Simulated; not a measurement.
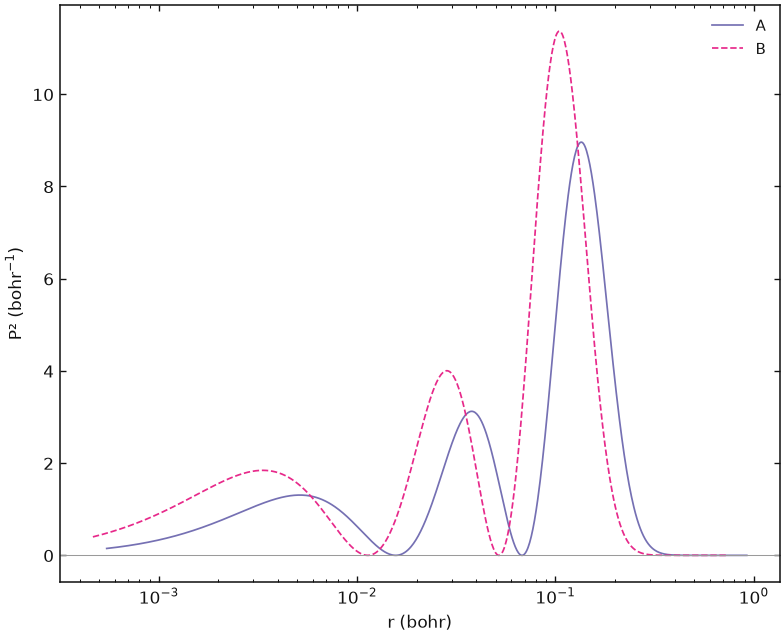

Two nuclei with the same 28 electrons, [Ar] 3d10, were computed: Hs⁸⁰⁺; U⁶⁴⁺. Computed with the in-house radial solver: scalar-relativistic Kohn-Sham, r2SCAN, spin-unpolarised, spherical densities, finite nucleus.

The plot shows P² of the 3s orbital in both runs (large components where relativistic).

> Which curve belongs to which run?

A is U⁶⁴⁺ (⟨r⟩ = 0.145 bohr, eigenvalue −9295 eV); B is Hs⁸⁰⁺ (⟨r⟩ = 0.113 bohr, eigenvalue −14.86 keV). The larger nuclear charge pulls the orbital in.

Two timed runs behind this took 0.09 s of wall time each, on one thread (processor not recorded).
